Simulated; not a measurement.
**H on Hf(0001): change of the work function**

Aim: the work function of Hf(0001) at several coverages of H (fcc site), and the dipole that each adsorbate carries.

Calculated with an electronic-structure code; plane-wave DFT, PBE, built-in PAW.

## (1) Starting point

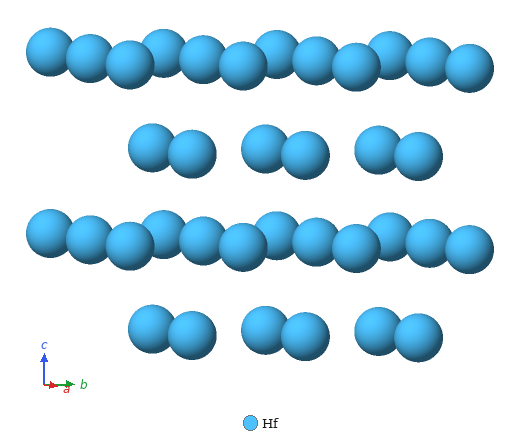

The cell as given, from the side, with the c axis up (hafnium blue). 2×3×1 cells are drawn. Some periodic images of atoms are drawn too.

The cell holds 4 atoms: 4 Hf. Cell: a = 3.200 Å, b = 3.200 Å, c = 25.594 Å, α = 90.0°, β = 90.0°, γ = 60.0°. Vacuum lies along c.

## (2) The clean slab

The bare slab comes first, as the zero from which every change is counted. The two lowest layers are held at bulk places and the upper ones relax. The dipole correction removes the false field that a one-sided slab makes across the periodic vacuum, so each face gets a flat vacuum level of its own.

The input, input.yaml:

```yaml
crystal:
  lattice:
    - [3.2, 0.0, 0.0]
    - [1.6, 2.7712812921, 0.0]
    - [0.0, 0.0, 25.5936]
  atoms:
    - { symbol: Hf, position: [0.6666666667, 0.6666666667, 0.3516504126] }
    - { symbol: Hf, position: [0.0, 0.0, 0.4505501375] }
    - { symbol: Hf, position: [0.6666666667, 0.6666666667, 0.5494498625] }
    - { symbol: Hf, position: [0.0, 0.0, 0.6483495874] }
kpoints:
  mp_grid: { grid: [12, 12, 1] }
hamiltonian:
  xc: pbe
scf:
  occupations: { method: fermi_dirac, width: 0.1 }
  convergence: { dr2_threshold: 1.0e-08 }
efield:
  axis: 3
  dipole_correction: true
  ramp_position: 0.97
  ramp_width: 0.06
relax:
  f_tol: 0.02
  max_steps: 60
  constraints: [{ sites: [0, 1] }]
output:
  write_potential: true
  write_density: true
  volumetric_format: npy
```

Command:

```
$ dft run input.yaml --threads 4 --pin off --max-ram 16384MiB --backend cpu --events-out ev --progress --plain --runs-dir out
```

Numbers of over 12 decimals in the logs are rounded to 6 here.

The program printed:

```text
Engine: dft, aarch64-unknown-linux-gnu
Pseudopotentials: kind: paw
Pseudopotential: Hf, paw, valence charge 26, recommended cutoff 420 eV (normal), Hf.paw
Functional definition: PBE
  parameter kappa = 0.804
  parameter beta = 0.066725
  exchange = pbe_x(kappa = kappa, mu = beta*pi^2/3)
  correlation = pbe_c(beta = beta)
Crystal: 4 atoms, lattice volume = 226.967 Å³
Basis set: ecut = 420 eV, 4501 PW (Γ), exchange–correlation on 48×48×360 points (8 copies of the dense FFT grid, shifted against one another)
Bands: 63, of which v1, the nominal top of the filled ones, is band 52 counted from 1 (51 counted from 0)
Symmetry: 6 space group operations
k-points: 19 of 144 (time reversal used)
Non-local potential: Hf, projectors of the file, l = 0: 3, l = 1: 2, l = 2: 2, l = 3: 3
PAW form: soft (Blöchl's): semilocal exchange-correlation on the pseudo side does not see the compensation charge
PAW one-centre angular grid: Hf, 590 points (default); XC on 64 Gauss nodes
Initial density: superposition of atomic densities (neutral atoms: chi_scale 0, normalization atom), corrected by the library's trained network
Initial wavefunctions: pseudopotential atomic-orbital guess
Functional: x = pbe(κ = 0.804, μ = 0.219515), c = pbe(β = 0.066725)
SCF iter   1: F=—  HF=-62883.574226 eV  |F-HF|=—  |Δ(HF+E_count)|=         —  Δρ=6.91e-3  dr2=2.48e0  ethr=1.77e-3  p=0.000 e·Å  D=2.71e-14 V/Å  ΔV_dip=-0.00 eV  dr2_dipole=5.24e-7  V_vac-E_F(+/−)=4.47/4.47 eV  ⟨swp⟩=5.7  Hψ=3956  notcnv=0
efield: sawtooth ramp at fractional position 0.9700 (set: `efield.ramp_position`, or a place that a band, a saddle search or an elastic batch's reference lends), width 0.0600; the density the first Hamiltonian is built on has a dipole p = 0.000 e·Å; the dipole correction subtracts the counter field D = 2.71e-14 V/Å, which shifts the + side's vacuum level by -0.00 eV against the − side's; the planar-averaged density in the ramp window peaks in size at 2.6e-5 e/Å³
preconditioner: auto → LDOS  [metal: Δε(μ)=0.011 eV  Ē_g=17.068 eV  σ=0.100 eV  W_gap=0.03  n_scr=60 (ndim 8)  ℏωp=24.1 eV  f_vac=0.553  D(μ)=6.26/eV (n_scr^D=18)  β→1.0]
SCF iter   2: F=—  HF=-62883.510512 eV  |F-HF|=—  |Δ(HF+E_count)|=   6.37e-2  Δρ=2.12e-3  dr2=5.30e-2  ethr=1.77e-3  p=-0.000 e·Å  D=-3.82e-6 V/Å  ΔV_dip=0.00 eV  dr2_dipole=6.74e-7  V_vac-E_F(+/−)=4.35/4.35 eV  ⟨swp⟩=2.1  Hψ=1531  notcnv=0  defer=7
SCF iter   3: F=—  HF=-62883.507732 eV  |F-HF|=—  |Δ(HF+E_count)|=   2.78e-3  Δρ=1.29e-3  dr2=1.82e-2  ethr=5.10e-5  p=0.000 e·Å  D=2.75e-6 V/Å  ΔV_dip=-0.00 eV  dr2_dipole=1.17e-7  V_vac-E_F(+/−)=4.38/4.38 eV  ⟨swp⟩=2.0  Hψ=2304  notcnv=0  defer=7
SCF iter   4: F=—  HF=-62883.506374 eV  |F-HF|=—  |Δ(HF+E_count)|=   1.36e-3  Δρ=3.13e-4  dr2=1.35e-3  ethr=1.75e-5  p=0.000 e·Å  D=1.63e-6 V/Å  ΔV_dip=-0.00 eV  dr2_dipole=2.59e-8  V_vac-E_F(+/−)=4.37/4.37 eV  ⟨swp⟩=1.8  Hψ=1505  notcnv=0  defer=7
SCF iter   5: F=—  HF=-62883.506585 eV  |F-HF|=—  |Δ(HF+E_count)|=   2.11e-4  Δρ=1.18e-4  dr2=3.29e-5  ethr=1.30e-6  p=0.000 e·Å  D=8.47e-7 V/Å  ΔV_dip=-0.00 eV  dr2_dipole=1.09e-8  V_vac-E_F(+/−)=4.36/4.36 eV  ⟨swp⟩=1.8  Hψ=1734  notcnv=0  defer=7
SCF iter   6: F=—  HF=-62883.506637 eV  |F-HF|=—  |Δ(HF+E_count)|=   5.19e-5  Δρ=4.63e-5  dr2=7.25e-6  ethr=3.16e-8  p=0.000 e·Å  D=5.79e-7 V/Å  ΔV_dip=-0.00 eV  dr2_dipole=1.52e-8  V_vac-E_F(+/−)=4.36/4.36 eV  ⟨swp⟩=2.2  Hψ=2138  notcnv=0  defer=7
SCF iter   7: F=—  HF=-62883.506507 eV  |F-HF|=—  |Δ(HF+E_count)|=   1.30e-4  Δρ=1.59e-5  dr2=7.02e-7  ethr=6.97e-9  p=0.000 e·Å  D=3.08e-7 V/Å  ΔV_dip=-0.00 eV  dr2_dipole=4.33e-9  V_vac-E_F(+/−)=4.36/4.36 eV  ⟨swp⟩=2.1  Hψ=2094  notcnv=0  defer=7
SCF iter   8: F=—  HF=-62883.506508 eV  |F-HF|=—  |Δ(HF+E_count)|=   1.20e-6  Δρ=6.71e-6  dr2=1.23e-7  ethr=6.75e-10  p=0.000 e·Å  D=2.18e-7 V/Å  ΔV_dip=-0.00 eV  dr2_dipole=8.53e-10  V_vac-E_F(+/−)=4.36/4.36 eV  ⟨swp⟩=2.1  Hψ=2101  notcnv=0  defer=7
SCF iter   9: F=—  HF=-62883.506508 eV  |F-HF|=—  |Δ(HF+E_count)|=   2.68e-7  Δρ=2.35e-6  dr2=1.92e-8  ethr=1.18e-10  p=0.000 e·Å  D=1.16e-7 V/Å  ΔV_dip=-0.00 eV  dr2_dipole=6.93e-14  V_vac-E_F(+/−)=4.36/4.36 eV  ⟨swp⟩=2.1  Hψ=2128  notcnv=0  defer=7
SCF iter  10: F=-62883.506508 eV  HF=-62883.506508 eV  |F-HF|=1.14e-8  |Δ(HF+E_count)|=   5.79e-8  Δρ=9.35e-7  dr2=3.60e-9  ethr=9.62e-12  p=0.000 e·Å  D=6.53e-8 V/Å  ΔV_dip=-0.00 eV  dr2_dipole=3.71e-14  V_vac-E_F(+/−)=4.36/4.36 eV  ⟨swp⟩=9.3  Hψ=8899  notcnv=0
SCF 1 converged in 10 iterations: F = -62883.506508 eV  dr2 = 3.60e-9
  greatest PAW one-centre occupation: 0.999 electrons in one spin orbital (limit 2), on the Hf atom at site 0 (counted from 0), in its partial waves of l = 0
relax step   1: F+E_penalty+E_count = -62883.50650814 eV  Δ(F+E_penalty+E_count) = +0.000e0 eV  max|allowed force component| = 8.192e-1 eV/Å  Δτ_max = 0.0000 Å  (10 SCF iters, accepted)
Initial density: handed on by an earlier stage of this run
Initial wavefunctions: those handed on with the density
SCF iter   1: F=—  HF=-62883.670937 eV  |F-HF|=—  |Δ(HF+E_count)|=         —  Δρ=9.48e-3  dr2=3.84e0  ethr=3.10e-3  p=0.000 e·Å  D=6.60e-8 V/Å  ΔV_dip=-0.00 eV  dr2_dipole=9.17e-1  V_vac-E_F(+/−)=4.38/4.38 eV  ⟨swp⟩=4.2  Hψ=2490  notcnv=0  defer=4
efield: sawtooth ramp at fractional position 0.9700 (set: `efield.ramp_position`, or a place that a band, a saddle search or an elastic batch's reference lends), width 0.0600; the density the first Hamiltonian is built on has a dipole p = 0.000 e·Å; the dipole correction subtracts the counter field D = 6.60e-8 V/Å, which shifts the + side's vacuum level by -0.00 eV against the − side's; the planar-averaged density in the ramp window peaks in size at 1.4e-7 e/Å³
preconditioner: auto → LDOS  [metal: Δε(μ)=0.008 eV  Ē_g=17.092 eV  σ=0.100 eV  W_gap=0.02  n_scr=60 (ndim 8)  ℏωp=24.1 eV  f_vac=0.557  D(μ)=5.33/eV (n_scr^D=16)  β→1.0]
SCF iter   2: F=—  HF=-62883.538296 eV  |F-HF|=—  |Δ(HF+E_count)|=   1.33e-1  Δρ=5.98e-3  dr2=4.50e-1  ethr=3.10e-3  p=0.009 e·Å  D=7.20e-3 V/Å  ΔV_dip=-0.18 eV  dr2_dipole=3.63e-2  V_vac-E_F(+/−)=4.18/4.36 eV  ⟨swp⟩=2.5  Hψ=1712  notcnv=0  defer=10
SCF iter   3: F=—  HF=-62883.508561 eV  |F-HF|=—  |Δ(HF+E_count)|=   2.97e-2  Δρ=2.78e-3  dr2=4.73e-2  ethr=4.33e-4  p=0.006 e·Å  D=4.46e-3 V/Å  ΔV_dip=-0.11 eV  dr2_dipole=3.42e-5  V_vac-E_F(+/−)=4.27/4.38 eV  ⟨swp⟩=3.0  Hψ=2355  notcnv=0  defer=10
[...]
SCF iter   7: F=—  HF=-62883.565817 eV  |F-HF|=—  |Δ(HF+E_count)|=   2.18e-6  Δρ=1.74e-5  dr2=7.22e-7  ethr=1.52e-8  p=0.002 e·Å  D=1.44e-3 V/Å  ΔV_dip=-0.04 eV  dr2_dipole=8.37e-8  V_vac-E_F(+/−)=4.34/4.38 eV  ⟨swp⟩=2.1  Hψ=2209  notcnv=0  defer=8
SCF iter   8: F=—  HF=-62883.565680 eV  |F-HF|=—  |Δ(HF+E_count)|=   1.37e-4  Δρ=6.75e-6  dr2=4.18e-7  ethr=6.94e-10  p=0.002 e·Å  D=1.36e-3 V/Å  ΔV_dip=-0.03 eV  dr2_dipole=1.31e-7  V_vac-E_F(+/−)=4.34/4.38 eV  ⟨swp⟩=2.2  Hψ=2159  notcnv=0  defer=8
SCF iter   9: F=—  HF=-62883.565680 eV  |F-HF|=—  |Δ(HF+E_count)|=   1.20e-7  Δρ=2.37e-6  dr2=6.97e-8  ethr=4.02e-10  p=0.002 e·Å  D=1.34e-3 V/Å  ΔV_dip=-0.03 eV  dr2_dipole=2.16e-8  V_vac-E_F(+/−)=4.34/4.38 eV  ⟨swp⟩=2.3  Hψ=1598  notcnv=0  defer=8
SCF iter  10: F=—  HF=-62883.565680 eV  |F-HF|=—  |Δ(HF+E_count)|=   2.58e-8  Δρ=9.36e-7  dr2=2.09e-8  ethr=6.70e-11  p=0.002 e·Å  D=1.33e-3 V/Å  ΔV_dip=-0.03 eV  dr2_dipole=7.64e-9  V_vac-E_F(+/−)=4.34/4.38 eV  ⟨swp⟩=2.1  Hψ=1661  notcnv=0  defer=8
SCF iter  11: F=-62883.565680 eV  HF=-62883.565680 eV  |F-HF|=6.62e-10  |Δ(HF+E_count)|=   3.39e-9  Δρ=3.51e-7  dr2=1.45e-9  ethr=9.62e-12  p=0.002 e·Å  D=1.32e-3 V/Å  ΔV_dip=-0.03 eV  dr2_dipole=2.40e-10  V_vac-E_F(+/−)=4.34/4.38 eV  ⟨swp⟩=9.8  Hψ=9095  notcnv=0
SCF 3 converged in 11 iterations: F = -62883.565680 eV  dr2 = 1.45e-9
relax step   3: F+E_penalty+E_count = -62883.56567999 eV  Δ(F+E_penalty+E_count) = -5.917e-2 eV  max|allowed force component| = 1.717e-1 eV/Å  Δτ_max = 0.0893 Å  (11 SCF iters, accepted)
[...]
relax step   4: F+E_penalty+E_count = -62883.56763627 eV  Δ(F+E_penalty+E_count) = -1.956e-3 eV  max|allowed force component| = 4.706e-2 eV/Å  Δτ_max = 0.0184 Å  (8 SCF iters, accepted)
SCF iter   1: F=—  HF=-62883.568121 eV  |F-HF|=—  |Δ(HF+E_count)|=         —  Δρ=3.45e-4  dr2=2.61e-3  ethr=5.67e-5  p=0.003 e·Å  D=2.04e-3 V/Å  ΔV_dip=-0.05 eV  dr2_dipole=3.65e-5  V_vac-E_F(+/−)=4.33/4.38 eV  ⟨swp⟩=2.0  Hψ=1658  notcnv=0  defer=9
efield: sawtooth ramp at fractional position 0.9700 (set: `efield.ramp_position`, or a place that a band, a saddle search or an elastic batch's reference lends), width 0.0600; the density the first Hamiltonian is built on has a dipole p = 0.003 e·Å; the dipole correction subtracts the counter field D = 2.04e-3 V/Å, which shifts the + side's vacuum level by -0.05 eV against the − side's; the planar-averaged density in the ramp window peaks in size at 1.6e-7 e/Å³
preconditioner: auto → LDOS  [metal: Δε(μ)=0.009 eV  Ē_g=17.042 eV  σ=0.100 eV  W_gap=0.02  n_scr=60 (ndim 8)  ℏωp=24.1 eV  f_vac=0.554  D(μ)=6.18/eV (n_scr^D=18)  β→1.0]
SCF iter   2: F=—  HF=-62883.567979 eV  |F-HF|=—  |Δ(HF+E_count)|=   1.42e-4  Δρ=1.79e-4  dr2=3.66e-4  ethr=2.51e-6  p=0.002 e·Å  D=1.74e-3 V/Å  ΔV_dip=-0.04 eV  dr2_dipole=1.22e-5  V_vac-E_F(+/−)=4.34/4.38 eV  ⟨swp⟩=2.0  Hψ=1515  notcnv=0  defer=9
SCF iter   3: F=—  HF=-62883.567967 eV  |F-HF|=—  |Δ(HF+E_count)|=   1.25e-5  Δρ=8.58e-5  dr2=3.95e-5  ethr=3.52e-7  p=0.002 e·Å  D=1.86e-3 V/Å  ΔV_dip=-0.05 eV  dr2_dipole=3.65e-8  V_vac-E_F(+/−)=4.33/4.38 eV  ⟨swp⟩=2.0  Hψ=2093  notcnv=0  defer=9
SCF iter   4: F=—  HF=-62883.567971 eV  |F-HF|=—  |Δ(HF+E_count)|=   4.31e-6  Δρ=2.41e-5  dr2=7.73e-6  ethr=3.79e-8  p=0.002 e·Å  D=1.84e-3 V/Å  ΔV_dip=-0.05 eV  dr2_dipole=2.66e-6  V_vac-E_F(+/−)=4.33/4.38 eV  ⟨swp⟩=2.0  Hψ=2095  notcnv=0  defer=9
SCF iter   5: F=—  HF=-62883.567835 eV  |F-HF|=—  |Δ(HF+E_count)|=   1.36e-4  Δρ=9.27e-6  dr2=2.80e-7  ethr=7.43e-9  p=0.002 e·Å  D=1.84e-3 V/Å  ΔV_dip=-0.05 eV  dr2_dipole=1.37e-9  V_vac-E_F(+/−)=4.33/4.38 eV  ⟨swp⟩=2.0  Hψ=1657  notcnv=0  defer=9
SCF iter   6: F=—  HF=-62883.567835 eV  |F-HF|=—  |Δ(HF+E_count)|=   7.87e-8  Δρ=3.23e-6  dr2=5.28e-8  ethr=2.69e-10  p=0.002 e·Å  D=1.85e-3 V/Å  ΔV_dip=-0.05 eV  dr2_dipole=4.35e-9  V_vac-E_F(+/−)=4.33/4.38 eV  ⟨swp⟩=2.0  Hψ=2116  notcnv=0  defer=9
SCF iter   7: F=—  HF=-62883.567835 eV  |F-HF|=—  |Δ(HF+E_count)|=   3.57e-8  Δρ=1.30e-6  dr2=1.03e-8  ethr=9.62e-12  p=0.002 e·Å  D=1.86e-3 V/Å  ΔV_dip=-0.05 eV  dr2_dipole=3.94e-10  V_vac-E_F(+/−)=4.33/4.38 eV  ⟨swp⟩=10.3  Hψ=9635  notcnv=0
SCF iter   8: F=-62883.567835 eV  HF=-62883.567835 eV  |F-HF|=5.09e-11  |Δ(HF+E_count)|=   6.89e-9  Δρ=5.25e-7  dr2=1.69e-9  ethr=9.62e-12  p=0.002 e·Å  D=1.86e-3 V/Å  ΔV_dip=-0.05 eV  dr2_dipole=5.32e-10  V_vac-E_F(+/−)=4.33/4.38 eV  ⟨swp⟩=9.7  Hψ=8498  notcnv=0
SCF 5 converged in 8 iterations: F = -62883.567835 eV  dr2 = 1.69e-9
relax step   5: F+E_penalty+E_count = -62883.56783470 eV  Δ(F+E_penalty+E_count) = -1.984e-4 eV  max|allowed force component| = 1.704e-3 eV/Å  Δτ_max = 0.0094 Å  (8 SCF iters, accepted)
NSCF: frozen V_eff on 19 k-points
the band table was solved once a step of the walk had ended and its energy, with any forces and stress, was formed, with the checks that follow a solve (5245 applications of the Hamiltonian). They found nothing against the state; the energy, forces and stress were not computed again (output.eigenvalues in the input reference)
WARN: The output density's exchange-correlation potential varies sharply where the density is thin. Do not read a vacuum level from v_tot or v_xc, or from such a field of the output density. On a cell that repeats whose density bears no net charge and no dipole along the vacuum's axis use v_es (v_loc + v_h of the components); under efield.dipole_correction with no amplitude use v_es + v_field, which holds any externa [...]
SCF converged after 8 iterations
Free energy (F): -62883.567835 eV
Harris-Foulkes:  -62883.567835 eV  (|F-HF|=5.09e-11)
Internal energy: -62883.372085 eV  (E = F + TS)
E sigma→0 (E₀):  -62883.469960 eV
Entropy (-TS):   -0.195750 eV (-48.937 meV/atom)
Fermi energy:    5.322127 eV
Dipole field:    D = 0.001891 V/Å  (p = 0.002372 e·Å, saw-weighted, corrected)
Work function:   Φ+ = 4.3323 eV   Φ− = 4.3807 eV
Levels:          The Fermi level and band energies are counted from a zero that moves with the ramp; work functions are not
--- Per-component energies (eV) ---
  E_band       = -1375.554868
  E_kinetic    = 1692.852933
  E_local      = -198039.683772  (includes V_loc(G=0)·N_el)
  E_nonlocal   = -4977.793772
  E_hartree    = 97660.541322
  E_xc         = -1197.750381
  E_vxc        = -1061.044369  (∫ρ·V_xc dr)
  E_paw        = -27710.418735  (= ΣΔE_a)
  E_vpaw       = 5689.037659  (= ΣTr[D̂ρ^β])
  E_aug_tail   = -0.000005  (compensation charges beyond the density's cutoff)
  E_efield     = 0.000002  (sawtooth field / dipole correction)
  E_vefield    = -0.003193  (∫n·V_field dr)
  E_ewald      = 69688.880323
  E_smearing   = -0.195750  (= −TS)
  E_closure    = -0.000000  (closes the sum)
  Σ components = -62883.567835   (vs F -62883.567835, Δ=0.00e0)
--- Forces (eV/Å), atoms counted from 1 ---
  atom   1  Hf    -0.00000000     0.00000000     0.66028476
  atom   2  Hf     0.00000000    -0.00000000    -0.65727949
  atom   3  Hf    -0.00000000     0.00000000    -0.00130238
  atom   4  Hf     0.00000000    -0.00000000    -0.00170409
  max |Σ_I F_I| component: 1.19e-6 eV/Å
--- Band table (eV; the first three rows and the last of 19) ---
  k-point 0: bands = [... 48 lower, 5.0697, 5.3423, 5.7534, 6.0479, 6.3967, 6.3967, 6.4979, 6.4979, ... 7 higher]
  k-point 1: bands = [... 48 lower, 4.9871, 5.2870, 5.5948, 5.9285, 6.2135, 6.2357, 6.5548, 6.5574, ... 7 higher]
  k-point 2: bands = [... 48 lower, 4.6880, 4.9972, 5.1933, 5.5914, 5.7265, 5.9912, 6.3752, 6.6642, ... 7 higher]
  k-point 18: bands = [... 48 lower, 4.0352, 4.2042, 4.2896, 5.2805, 5.3081, 5.4817, 5.5196, 5.7372, ... 7 higher]
--- Relaxed structure (5 steps of the walk, 4 accepted, 0 SCFs on fresh bases) ---
  F+E_penalty+E_count = -62883.56783470 eV   max|allowed force component| = 1.704e-3 eV/Å
  atoms:
    - { symbol: Hf, position: [0.666667, 0.666667, 0.3516504126] }
    - { symbol: Hf, position: [0.0, 0.0, 0.4505501375] }
    - { symbol: Hf, position: [0.666667, 0.666667, 0.553686] }
    - { symbol: Hf, position: [0, 0, 0.646654] }
```

Wall time 34 s (4 threads of Arm Neoverse V1, shared host); peak memory 0.71 GiB; 2.2 min of CPU time.

Step by step:

```csv
step,energy less that of the first step (eV),largest force component (eV/Å)
1,0.0000,0.8192
2,0.0064,1.1135
3,-0.0592,0.1717
4,-0.0611,0.0471
5,-0.0613,0.0017
```

Relaxation step 2 was tried and not accepted.

The run keeps the 6 symmetry operations that it works with, so distortions that break them were not tested.

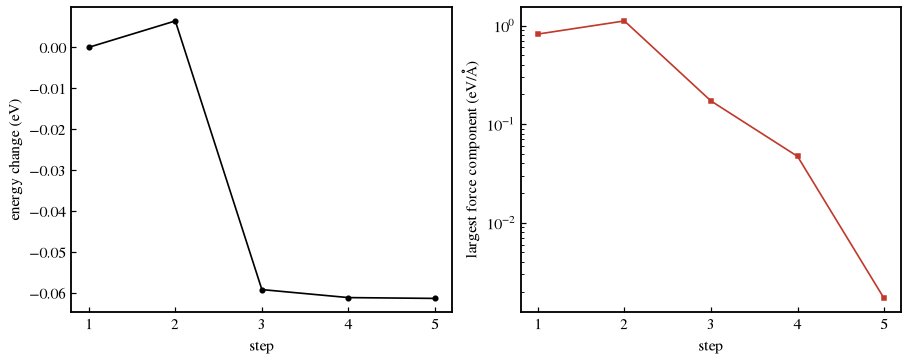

Energy and largest force along the relaxation.

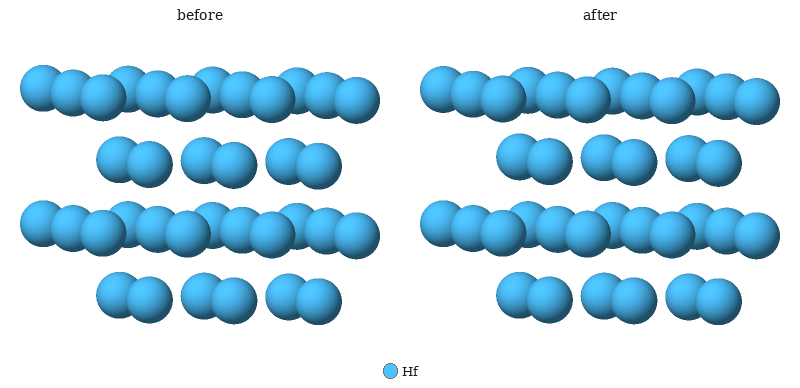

Before and after, at one scale.

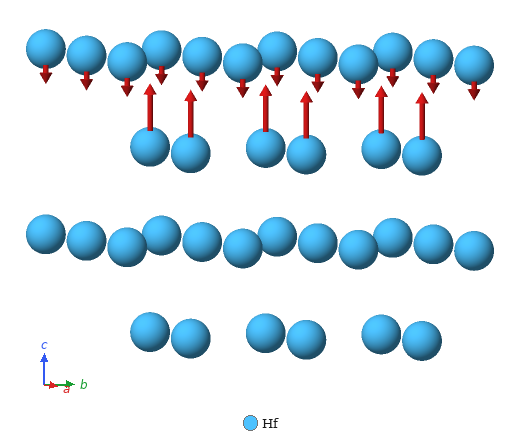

Displacements in the relaxation, exaggerated; the longest in the cell stands for 0.11 Å. 2×3×1 cells are drawn. Some periodic images of atoms are drawn too.

The atoms that moved most (Å):

```csv
atom,dx,dy,dz,length
Hf3,0.000,0.000,0.108,0.108
Hf4,0.000,0.000,-0.043,0.043
```

The relaxed structure:

```xyz
4
Lattice="3.2000 0.0000 0.0000 1.6000 2.7713 0.0000 0.0000 0.0000 25.5936" Properties=species:S:1:pos:R:3
Hf    3.2000    1.8475    9.0000
Hf    0.0000    0.0000   11.5312
Hf    3.2000    1.8475   14.1708
Hf    0.0000    0.0000   16.5502
```

This step gave:

```
energy at zero smearing        : -62883.4700 eV
work function, upper face      : 4.332 eV
work function, lower face      : 4.381 eV
dipole along the normal        : 0.002372 e·Å
step between the vacuum levels : -0.04841 eV
```

Running mean over 2.5312 Å of the planar mean; the ramp of the sawtooth is left out. The electron's electrostatic potential energy less the Fermi level by z:

```csv
z (Å),electron's electrostatic potential energy less the Fermi level (eV)
3,4.38
4,4.38
5,4.35
6,4.13
7,2.31
8,-4.04
9,-7.41
10,-7.30
11,-7.26
12,-7.07
13,-6.68
14,-7.23
15,-8.07
16,-7.96
17,-6.75
18,-0.937
19,3.51
20,4.24
21,4.32
22,4.33
```

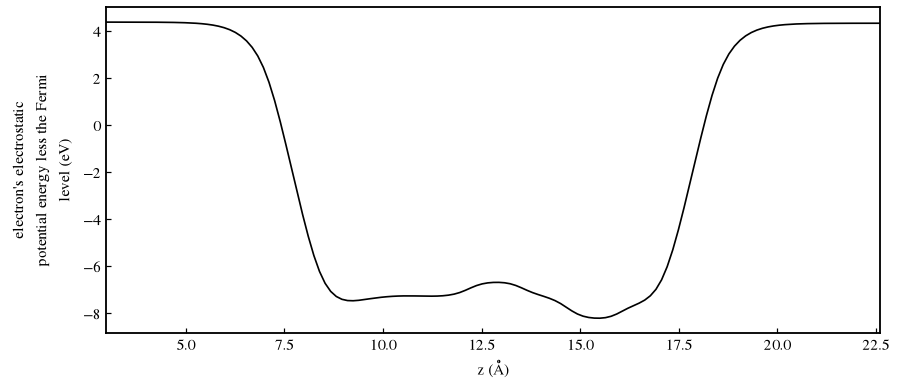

Electron's electrostatic potential energy less the Fermi level, plotted against z.

The relaxation took 5 steps and lowered the energy by 0.061 eV; the largest force on the free atoms ends at 0.0017 eV/Å.

The work function of the upper face is 4.33 eV.

(Continued in part 2 of 4.)

[Logs are printed without paths, hosts, clocks, repeated set-up lines and the standing remarks that a program may print on its own settings, such as how far it seeks lower states.]

[Hosts, paths, dates, database ids (printed as entryN), source tags and the programs' standing remarks are cut or masked in the printed files.]

[Maps of the electrostatic potential energy from the program leave out the sawtooth potential of an applied field or a dipole correction, so their vacuum need not be flat; planar profiles and work functions include it.]
